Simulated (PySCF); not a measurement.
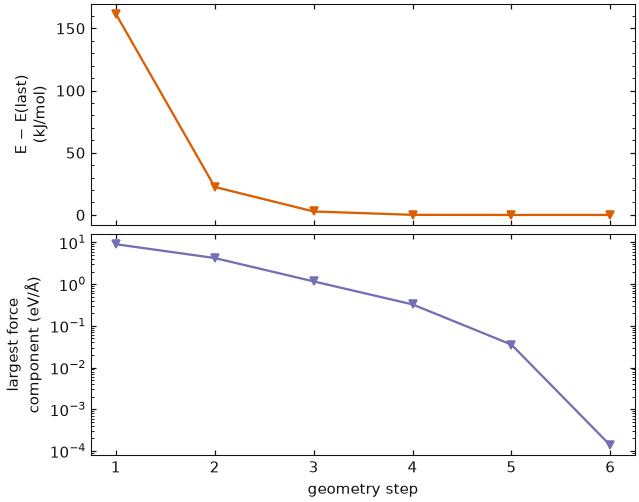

History of a geometry optimisation. The start has point group C2v, which is kept. A held symmetry can leave a saddle point.

- system: O$_{2}$W molecule (charge +2)
- method: RKS-based PBE0, W def2-TZVP with ECP60, O def2-TZVP; non-relativistic Hamiltonian with scalar-relativistic core potentials; density fitting (PySCF 2.14.0)

Q: How did the optimisation end?

A: The optimisation met its thresholds at geometry 6, counting the start as the first. The energy fell by about 160 kJ/mol from the first step to the last. The largest force component goes from about 9.1 eV/Å at the start to 1.4 × 10⁻⁴ eV/Å at the end.

Cost: the PySCF run behind this (3 atoms in its input) needed 8 s of wall time on 4 threads (processor not recorded).
